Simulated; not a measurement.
# Arsenene bilayer from above and from the side

Arsenene bilayer; a = 3.669 Å in the plane. The picture shows the structure after relaxing the atoms with PBE with D3(BJ) dispersion.

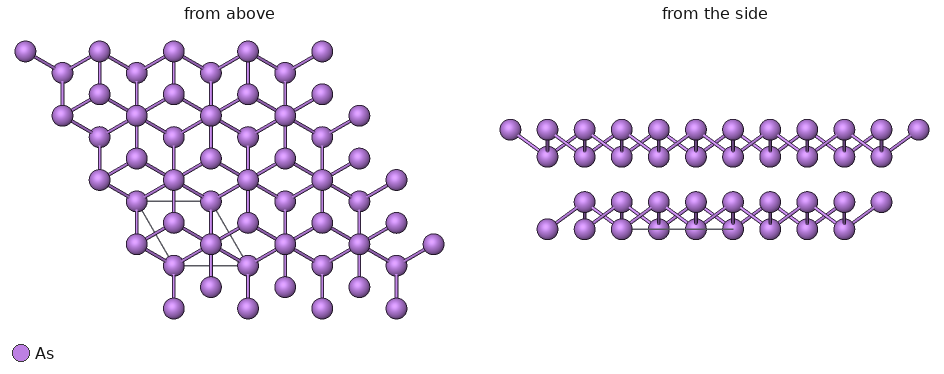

Two layers lie on one another. The gap between them, from the highest nuclei of one to the lowest of the next, measures 2.24 Å, and no bonds cross it. The closest atoms on its two sides are 3.08 Å apart. Each As has three As neighbours, 2.51 Å away.

Cost of the run (relaxation of atoms, PBE-D3(BJ), As, 4 atoms, charge -0.069957, k-mesh 18×18×1, cutoff 420 eV): 48 s of wall time on 4 threads of Arm Neoverse V1, shared host.
